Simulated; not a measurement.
# 64-atom supercell of diamond Si with displaced atoms

How much do forces and the gap depend on the functional when the atoms are displaced? Levels: PBE and r²SCAN.

Method: density functional theory, PAW datasets, plane waves.

## (1) Starting point

64 atoms (64 Si); a = 10.866 Å, b = 10.866 Å, c = 10.866 Å, α = 90.00°, β = 90.00°, γ = 90.00°. All atoms were shaken off their sites by about 0.08 Å along each axis.

Steps to follow: (2) PBE single point at the single k point (¼, ¼, ¼), on 1 × NVIDIA H100 80GB HBM3 with 2 threads of AMD EPYC 7R13; (3) r²SCAN single point at the single k point (¼, ¼, ¼), on 1 × NVIDIA H100 80GB HBM3 with 2 threads of AMD EPYC 7R13.

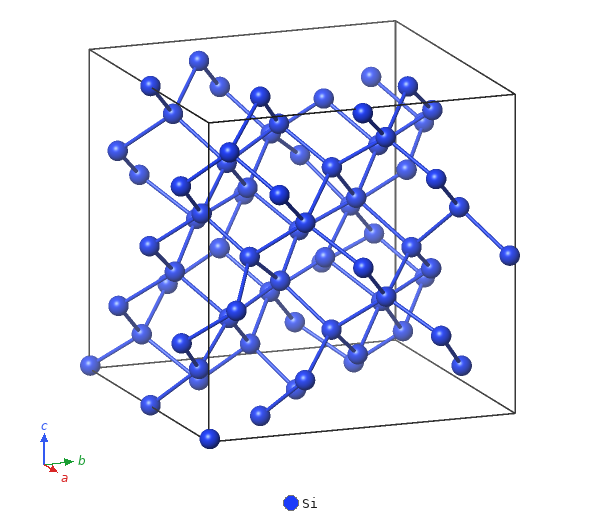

Start, viewed slightly off an axis; silicon blue. Atoms on faces are repeated.

## (2) PBE single point

in.yaml

```yaml
crystal:
  lattice:
    - [10.865579, 0.000000, 0.000000]
    - [0.000000, 10.865579, 0.000000]
    - [0.000000, 0.000000, 10.865579]
  atoms:
    - { symbol: Si, position: [0.998030, 0.003839, 0.008798] }
    - { symbol: Si, position: [0.989895, 0.986464, 0.493284] }
    - { symbol: Si, position: [0.995366, 0.504561, 0.984066] }
    - { symbol: Si, position: [0.000469, 0.504328, 0.500535] }
    - { symbol: Si, position: [0.498304, 0.005319, 0.999555] }
    - { symbol: Si, position: [0.493638, 0.003827, 0.496822] }
    - { symbol: Si, position: [0.489871, 0.483653, 0.004465] }
    - { symbol: Si, position: [0.500136, 0.488981, 0.505198] }
    - { symbol: Si, position: [0.119591, 0.124615, 0.123994] }
    - { symbol: Si, position: [0.120394, 0.116507, 0.624276] }
    - { symbol: Si, position: [0.130879, 0.620157, 0.120064] }
    - { symbol: Si, position: [0.129610, 0.637602, 0.641659] }
    - { symbol: Si, position: [0.614302, 0.118638, 0.129706] }
    - { symbol: Si, position: [0.622942, 0.123705, 0.618236] }
    - { symbol: Si, position: [0.623524, 0.632919, 0.131677] }
    - { symbol: Si, position: [0.633826, 0.624018, 0.625068] }
    - { symbol: Si, position: [0.257489, 0.257662, 0.000097] }
    - { symbol: Si, position: [0.256634, 0.248891, 0.505782] }
    - { symbol: Si, position: [0.260165, 0.762231, 0.011338] }
    - { symbol: Si, position: [0.254643, 0.752518, 0.501980] }
    - { symbol: Si, position: [0.750301, 0.265248, 0.000764] }
    - { symbol: Si, position: [0.744594, 0.233005, 0.500268] }
    - { symbol: Si, position: [0.746812, 0.748948, 0.988716] }
    - { symbol: Si, position: [0.750293, 0.759151, 0.484969] }
    - { symbol: Si, position: [0.376925, 0.377913, 0.130369] }
    - { symbol: Si, position: [0.383277, 0.366999, 0.621863] }
    - { symbol: Si, position: [0.364054, 0.881992, 0.122080] }
    - { symbol: Si, position: [0.377713, 0.888776, 0.630107] }
    - { symbol: Si, position: [0.866912, 0.366128, 0.130359] }
    - { symbol: Si, position: [0.875096, 0.364001, 0.625930] }
    - { symbol: Si, position: [0.884313, 0.870637, 0.134353] }
    - { symbol: Si, position: [0.875594, 0.865999, 0.629373] }
    - { symbol: Si, position: [0.237776, 0.002373, 0.251009] }
    - { symbol: Si, position: [0.238635, 0.999579, 0.737293] }
    - { symbol: Si, position: [0.254760, 0.489944, 0.255398] }
    - { symbol: Si, position: [0.254916, 0.493018, 0.751266] }
    - { symbol: Si, position: [0.745932, 0.010252, 0.249913] }
    - { symbol: Si, position: [0.753028, 0.005119, 0.743628] }
    - { symbol: Si, position: [0.749964, 0.498088, 0.249868] }
    - { symbol: Si, position: [0.758240, 0.496122, 0.760609] }
    - { symbol: Si, position: [0.372554, 0.133809, 0.377480] }
    - { symbol: Si, position: [0.372393, 0.127907, 0.872390] }
    - { symbol: Si, position: [0.366218, 0.626810, 0.376752] }
    - { symbol: Si, position: [0.364698, 0.623240, 0.874198] }
    - { symbol: Si, position: [0.882924, 0.135601, 0.371858] }
    - { symbol: Si, position: [0.866421, 0.119491, 0.866114] }
    - { symbol: Si, position: [0.873378, 0.628546, 0.370069] }
    - { symbol: Si, position: [0.879864, 0.624189, 0.871762] }
    - { symbol: Si, position: [0.006503, 0.253006, 0.244505] }
    - { symbol: Si, position: [0.988707, 0.235164, 0.750074] }
    - { symbol: Si, position: [0.998423, 0.759221, 0.264022] }
    - { symbol: Si, position: [0.991431, 0.745707, 0.755272] }
    - { symbol: Si, position: [0.493953, 0.263025, 0.248779] }
    - { symbol: Si, position: [0.508063, 0.250077, 0.739413] }
    - { symbol: Si, position: [0.499283, 0.758555, 0.258758] }
    - { symbol: Si, position: [0.512227, 0.743719, 0.751548] }
    - { symbol: Si, position: [0.116844, 0.380037, 0.370160] }
    - { symbol: Si, position: [0.132436, 0.374444, 0.879492] }
    - { symbol: Si, position: [0.126161, 0.880523, 0.373290] }
    - { symbol: Si, position: [0.131942, 0.868718, 0.866210] }
    - { symbol: Si, position: [0.625953, 0.379068, 0.384994] }
    - { symbol: Si, position: [0.624214, 0.375580, 0.877037] }
    - { symbol: Si, position: [0.633208, 0.869223, 0.381768] }
    - { symbol: Si, position: [0.628098, 0.875138, 0.876032] }
  symmetry: { detect: false }
kpoints:
  mp_grid: { grid: [1, 1, 1], shift: [0.25, 0.25, 0.25] }
hamiltonian:
  xc: pbe
scf:
  occupations: { method: fermi_dirac, width: 0.01 }
output:
  forces: true
  eigenvalues: true
  populations: true
  eigenstates: { kpoints: [[0.25, 0.25, 0.25]], e_range: [-6.0, 6.0], localisation: true }
  write_density: true
  write_potential: true
  elf: true
  volumetric_format: npy
```

Command:

```
> dft run in.yaml --threads 2 --pin off --max-ram 30400MiB --runs-dir r --events-out ev --progress --plain --backend cuda --devices 0, --max-vram 18GiB
```

Standard output:

```text
Pseudopotentials: kind: paw
Functional definition: PBE
  parameter kappa = 0.804
  parameter beta = 0.06672455060314922
  exchange = pbe_x(kappa = kappa, mu = beta*pi^2/3)
  correlation = pbe_c(beta = beta)
Crystal: 64 atoms, lattice volume = 1282.799 Å³
Basis set: ecut = 420 eV, 25173 PW (Γ), exchange–correlation on 150×150×150 points (8 copies of the dense FFT grid, shifted against one another)
Bands: 192, of which v1, the nominal top of the filled ones, is band 128 counted from 1 (127 counted from 0)
Symmetry: 1 space group operations
k-points: 1
Non-local potential: Si, projectors of the file, l = 0: 2, l = 1: 2, l = 2: 2
PAW form: soft (Blöchl's): semilocal exchange-correlation on the pseudo side does not see the compensation charge
PAW one-centre angular grid: Si, 110 points (default); XC on 64 Gauss nodes
Initial density: superposition of atomic densities (neutral atoms: chi_scale 0, normalization atom), corrected by the library's trained network
Initial wavefunctions: pseudopotential atomic-orbital guess
Functional: x = pbe(κ = 0.804, μ = 0.2195149727645171), c = pbe(β = 0.06672455060314922)
SCF iter   1: F=—  HF=-40684.398903 eV  |F-HF|=—  |Δ(HF+E_count)|=         —  Δρ=2.77e-3  dr2=1.05e-1  ethr=1.77e-3  ⟨swp⟩=6.0  Hψ=884  notcnv=0  defer=42
preconditioner: auto → Resta (q_TF=auto, 2.086 Å⁻¹)  ε∞=5.5  [insulator: Δε(μ)=0.823 eV  Ē_g=7.812 eV  σ=0.010 eV  W_gap=1.00  n_scr=202 (ndim 8)  ℏωp=16.6 eV  f_vac=0.000  D(μ)=0.00/eV (n_scr^D=0)  ε∞_Penn≈5.5]
SCF iter   2: F=—  HF=-40684.396924 eV  |F-HF|=—  |Δ(HF+E_count)|=   1.98e-3  Δρ=1.60e-3  dr2=3.08e-2  ethr=4.09e-5  ⟨swp⟩=2.0  Hψ=223  notcnv=0  defer=57
SCF iter   3: F=—  HF=-40684.395512 eV  |F-HF|=—  |Δ(HF+E_count)|=   1.41e-3  Δρ=2.21e-4  dr2=1.21e-3  ethr=1.20e-5  ⟨swp⟩=3.0  Hψ=262  notcnv=0  defer=58
SCF iter   4: F=—  HF=-40684.394459 eV  |F-HF|=—  |Δ(HF+E_count)|=   1.05e-3  Δρ=7.03e-5  dr2=9.69e-5  ethr=4.71e-7  ⟨swp⟩=2.0  Hψ=193  notcnv=0  defer=58
SCF iter   5: F=—  HF=-40684.395703 eV  |F-HF|=—  |Δ(HF+E_count)|=   1.24e-3  Δρ=1.98e-5  dr2=1.17e-5  ethr=3.78e-8  ⟨swp⟩=2.0  Hψ=208  notcnv=0  defer=58
SCF iter   6: F=—  HF=-40684.395709 eV  |F-HF|=—  |Δ(HF+E_count)|=   5.66e-6  Δρ=4.86e-6  dr2=5.02e-7  ethr=4.58e-9  ⟨swp⟩=2.0  Hψ=222  notcnv=0  defer=58
SCF iter   7: F=-40684.395709 eV  HF=-40684.395709 eV  |F-HF|=2.01e-8  |Δ(HF+E_count)|=   3.39e-7  Δρ=1.27e-6  dr2=5.64e-8  ethr=3.91e-11  ⟨swp⟩=27.0  Hψ=2225  notcnv=0
SCF 1 converged in 7 iterations: F = -40684.395709 eV  dr2 = 5.64e-8
NSCF: frozen V_eff on 1 k-points
SCF converged after 7 iterations
Free energy (F): -40684.395709 eV
Harris-Foulkes:  -40684.395709 eV  (|F-HF|=2.01e-8)
Internal energy: -40684.395709 eV  (E = F + TS)
E sigma→0 (E₀):  -40684.395709 eV
Fermi energy:    6.484868 eV
--- Per-component energies (eV) ---
  E_band       = 291.882153
  E_kinetic    = 2592.173110
  E_local      = -1802.425098  (includes V_loc(G=0)·N_el)
  E_nonlocal   = 1671.397365
  E_hartree    = 492.982350
  E_xc         = -3535.408362
  E_vxc        = -2995.566776  (∫ρ·V_xc dr)
  E_paw        = -32819.807006  (= ΣΔE_a)
  E_vpaw       = -159.660342  (= ΣTr[D̂ρ^β])
  E_aug_tail   = 0.000393  (compensation charges beyond the density's cutoff)
  E_ewald      = -7283.308462
  E_smearing   = -0.000000  (= −TS)
  E_closure    = 0.000000  (closes the sum)
  Σ components = -40684.395709   (vs F -40684.395709, Δ=0.00e0)
--- Forces (eV/Å), atoms counted from 1 ---
  atom   1  Si    -0.23022203    -1.08574820    -1.91284605
  atom   2  Si     0.54327908     1.36178009     0.52061915
  atom   3  Si     1.25855701    -1.49330977     2.63049822
  atom   4  Si    -0.20159424     0.35735612     0.83317874
  atom   5  Si    -0.50179418    -0.82871278    -0.52687604
  atom   6  Si     0.81507218    -0.49654188    -0.30609997
  atom   7  Si     1.30265113     3.00318778    -1.21745814
  atom   8  Si    -0.10566518     2.50571710    -0.30183608
  atom   9  Si     1.27271002     0.89125623    -0.55882287
  atom  10  Si    -1.13026698     1.14795519    -1.49811002
  atom  11  Si    -0.68242422     0.51823750     0.77110263
  atom  12  Si     0.21585125    -1.52456612    -1.59444575
  atom  13  Si     0.48184486     2.17058267    -0.43165477
  atom  14  Si    -0.37003609    -1.26681532     0.62588434
  atom  15  Si    -0.32246507    -0.92209219    -0.97390785
  atom  16  Si     0.23093475    -0.42209938    -0.56006776
  atom  17  Si    -0.52475650    -1.05602856     0.81111026
  atom  18  Si    -2.26174142     0.12352707    -0.30554330
  atom  19  Si    -2.26785138    -2.82978141    -2.63237772
  atom  20  Si    -0.65299592     0.90432025     0.74753289
  atom  21  Si    -0.92980255    -3.12322037    -0.58841829
  atom  22  Si     1.13009660     2.30587271    -0.81799811
  atom  23  Si     1.05411989    -0.27999420     1.97588482
  atom  24  Si     1.75662757    -2.99055914     3.30516457
  atom  25  Si    -1.28385583    -0.73739094    -0.02593657
  atom  26  Si    -0.96695042     0.74331689     0.86728235
  atom  27  Si     2.64733206     1.70694281     2.27199986
  atom  28  Si     0.62040292    -1.88731094    -0.33142574
  atom  29  Si     1.61331366     1.86474710    -0.34978941
  atom  30  Si    -0.39504735     0.67998967    -0.44960312
  atom  31  Si    -1.98184401     0.95586736    -1.14868311
  atom  32  Si    -0.72003221     0.72157676    -0.78893975
  atom  33  Si     1.27953117     0.88028910    -0.23397978
  atom  34  Si     1.26569408    -0.13057947     1.94511297
  atom  35  Si    -0.92338084     1.53801334    -0.59470721
  atom  36  Si    -0.41460885     0.19812570    -0.66893988
  atom  37  Si     1.10252701    -1.36455786     0.51616751
  atom  38  Si    -1.29832920    -1.59798558    -0.37952201
  atom  39  Si    -0.46609707     0.51821049     0.28610533
  atom  40  Si    -0.58815233    -0.11866425    -1.51654596
  atom  41  Si     0.13353767    -0.60437113    -1.19548886
  atom  42  Si     0.21323064    -0.12578860    -0.83570166
  atom  43  Si     1.45966900    -0.74776791     0.16487047
  atom  44  Si     1.66675832     0.26220740     0.86786655
  atom  45  Si    -0.61352054    -1.31336466     0.12125105
  atom  46  Si     0.34134233     0.66270757     2.86305814
  atom  47  Si     0.16757350    -0.67561641     0.55567377
  atom  48  Si    -1.77930578     0.45248964     0.38643022
  atom  49  Si    -0.56804694     0.04185690     0.25381222
  atom  50  Si     2.11490905     1.17419464    -0.16845010
  atom  51  Si     1.29450350    -1.83323472    -1.34620677
  atom  52  Si     1.30046940     0.92242778    -0.25134480
  atom  53  Si     1.38550427    -1.67088191     1.18059553
  atom  54  Si    -0.24054949    -0.42251454     1.69327370
  atom  55  Si    -0.72660491    -0.34152468    -0.70874563
  atom  56  Si    -1.50675035     0.57423502     0.04543484
  atom  57  Si     1.06057140    -0.54843363     1.31172100
  atom  58  Si    -1.43749691    -0.31278888    -1.06747986
  atom  59  Si     0.25611049    -0.95550303     1.25919466
  atom  60  Si    -0.90406388     0.69340298     1.55878429
  atom  61  Si     0.64686214    -1.07911520    -1.06795433
  atom  62  Si    -0.51742638     0.22945960    -0.34012787
  atom  63  Si    -2.63300025     3.62158615    -2.03046662
  atom  64  Si    -0.48490584     1.05542877    -0.64310274
  max |Σ_I F_I| component: 5.59e-6 eV/Å
--- Band table (eV) ---
  k-point 0: bands = ["-5.6349", "-5.1881", "-5.1306", "-4.9971", "-4.7201", "-4.6300", "-4.4983", "-4.2641", "-4.0825", "-4.0176", "-3.9082", "-3.7261", "-3.6542", "-3.6224", "-3.5749", "-3.5554", "-3.4860", "-3.4507", "-3.3615", "-3.1959", "-2.9497", "-2.8923", "-2.7599", "-2.6032", "-2.5105", "-2.4618", "-2.4247", "-2.3267", "-2.2802", "-2.2043", "-2.1493", "-2.0928", "-0.9784", "-0.9091", "-0.8834", "-0.8222", "-0.7760", "-0.7488", "-0.6755", "-0.6476", "-0.5847", "-0.5230", "-0.4716", "-0.4616", "-0.3557", "-0.3207", "-0.1818", "0.1968", "0.2452", "0.3104", "0.3603", "0.4285", "0.4578", "0.5414", "1.1594", "1.2567", "1.3219", "1.4806", "1.5845", "1.6520", "2.0048", "2.0441", "2.0850", "2.1111", "2.1415", "2.1870", "2.2119", "2.2552", "2.2877", "2.6392", "2.6794", "2.7131", "2.7635", "2.7858", "2.8137", "2.8270", "2.9147", "2.9432", "2.9743", "2.9946", "3.0862", "3.1552", "3.1901", "3.2316", "3.2475", "3.3395", "3.3615", "3.4251", "3.4939", "3.5207", "3.5543", "3.5748", "3.6386", "3.7513", "3.8363", "3.8773", "3.9145", "3.9547", "3.9649", "3.9971", "4.0414", "4.1112", "4.1388", "4.1848", "4.2450", "4.3033", "4.3196", "4.3506", "4.4056", "4.4873", "4.4976", "4.6307", "4.6928", "4.7271", "4.8001", "4.9299", "4.9631", "5.0041", "5.0511", "5.0749", "5.1545", "5.1935", "5.2323", "5.4497", "5.4883", "5.6153", "5.9734", "6.0815", "6.8883", "7.0489", "7.0905", "7.4055", "7.4596", "7.5420", "7.7371", "7.8460", "7.9004", "7.9661", "7.9831", "8.0779", "8.1195", "8.1521", "8.2574", "8.2827", "8.3336", "8.3688", "8.4150", "8.4461", "8.4500", "8.5076", "8.5336", "8.5611", "8.6372", "8.7158", "8.7950", "8.8423", "8.8650", "8.9040", "8.9401", "8.9776", "8.9878", "9.0537", "9.1099", "9.1424", "9.1721", "9.1918", "9.2205", "9.2727", "9.4405", "9.4888", "9.5396", "9.5799", "9.6294", "9.6598", "9.6786", "9.7209", "9.7506", "9.7747", "9.8428", "9.8709", "9.8871", "9.9277", "9.9461", "10.0072", "10.0409", "10.0880", "10.1450", "10.2094", "10.2626", "10.2978", "10.3567", "10.3982"]
--- Löwdin populations: 64 sites ---
  site symbol       q [e]
     0     Si      3.9730
     1     Si      3.9640
     2     Si      3.9664
     3     Si      3.9790
     4     Si      3.9520
     5     Si      3.9621
     6     Si      3.9871
     7     Si      3.9699
     8     Si      3.9622
     9     Si      3.9775
    10     Si      3.9952
    11     Si      3.9623
    12     Si      3.9830
    13     Si      3.9603
    14     Si      3.9725
    15     Si      3.9765
    16     Si      3.9607
    17     Si      3.9679
    18     Si      3.9568
    19     Si      3.9593
    20     Si      3.9616
    21     Si      3.9532
    22     Si      3.9567
    23     Si      3.9566
    24     Si      3.9533
    25     Si      3.9464
    26     Si      3.9539
    27     Si      3.9648
    28     Si      3.9478
    29     Si      3.9715
    30     Si      3.9708
    31     Si      3.9454
    32     Si      3.9488
    33     Si      3.9448
    34     Si      3.9527
    35     Si      3.9494
    36     Si      3.9702
    37     Si      3.9546
    38     Si      3.9530
    39     Si      3.9657
    40     Si      3.9570
    41     Si      3.9644
    42     Si      3.9598
    43     Si      3.9667
    44     Si      3.9504
    45     Si      3.9628
    46     Si      3.9535
    47     Si      3.9503
    48     Si      3.9451
    49     Si      3.9645
    50     Si      3.9769
    51     Si      3.9393
    52     Si      3.9654
    53     Si      3.9587
    54     Si      3.9513
    55     Si      3.9630
    56     Si      3.9518
    57     Si      3.9611
    58     Si      3.9588
    59     Si      3.9699
    60     Si      3.9573
    61     Si      3.9439
    62     Si      3.9602
    63     Si      3.9577
  spilling = 0.009772 (of n_electrons = 256.000000)
```

Wall time 14 s (1 × NVIDIA H100 80GB HBM3 with 2 threads of AMD EPYC 7R13, shared host); peak host memory 1.5 GiB.

Top filled level 6.081 eV, lowest empty level 6.888 eV: 0.81 eV apart at the single k point (¼, ¼, ¼).

Frontier states and how far they spread:

```csv
level (eV),spin,filling,atoms sharing it,main element,its share,largest atom
-0.47,both,2.00,47.9,Si,1.00,–
-0.11,both,2.00,58.4,Si,1.00,–
0.00,both,2.00,44.5,Si,1.00,–
0.81,both,0.00,59.6,Si,1.00,–
0.97,both,0.00,60.4,Si,1.00,–
1.01,both,0.00,59.6,Si,1.00,–
1.32,both,0.00,60.9,Si,1.00,–
1.38,both,0.00,60.3,Si,1.00,–
```

Root-mean-square force by element: Si 2.15 eV/Å; the largest is 4.92 eV/Å.

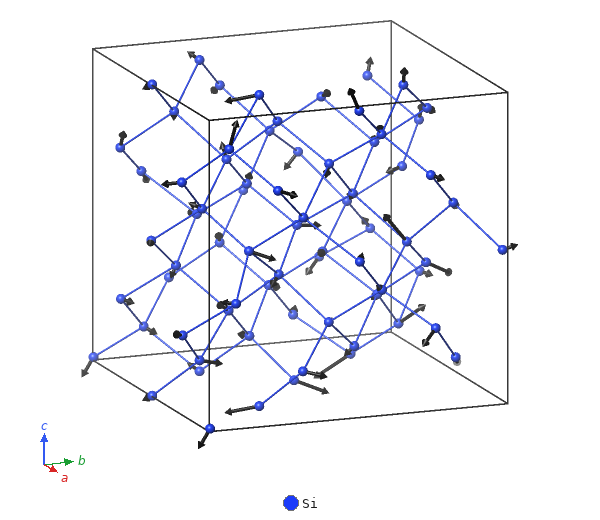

Forces as black arrows, 0.37 Å for 1 eV/Å.

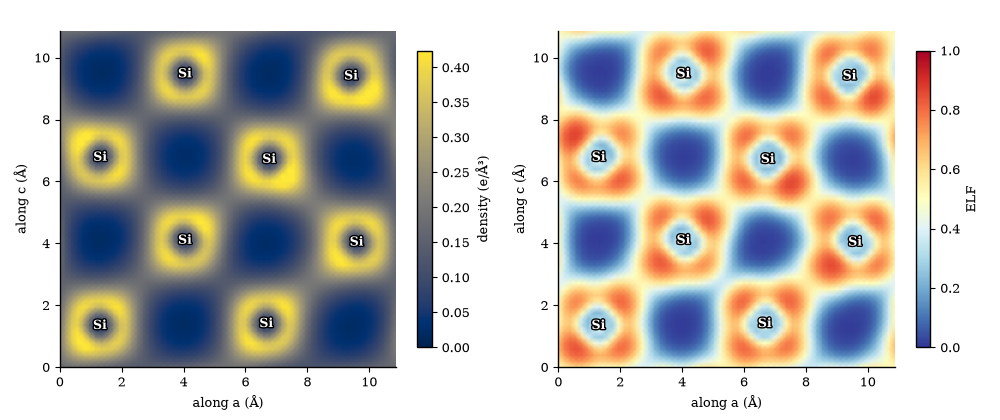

Density (left) and ELF (right) in a lattice plane of the grid's cell (edges 10.87 and 10.87 Å, at 0.124 of the third edge), which holds Si. Only atoms in the plane are labelled; the density scale stops at 0.42 e/Å³. Both are smooth fields of the valence electrons: close to the nuclei they are not physical.

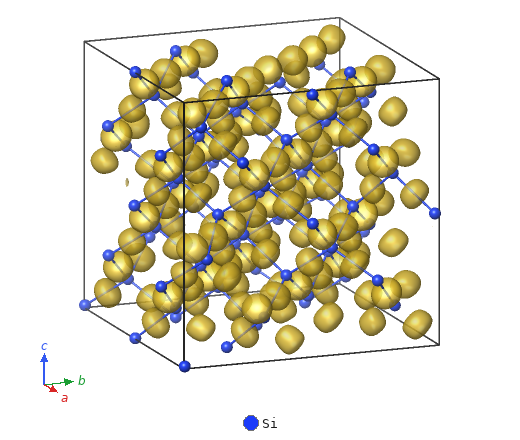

Surface of ELF = 0.85, drawn in one cell.

Maxima of ELF outside the ion cores: 0.96 on the Si–Si line, 1.1 Å from Si.

(Continued in part 2 of 2.)
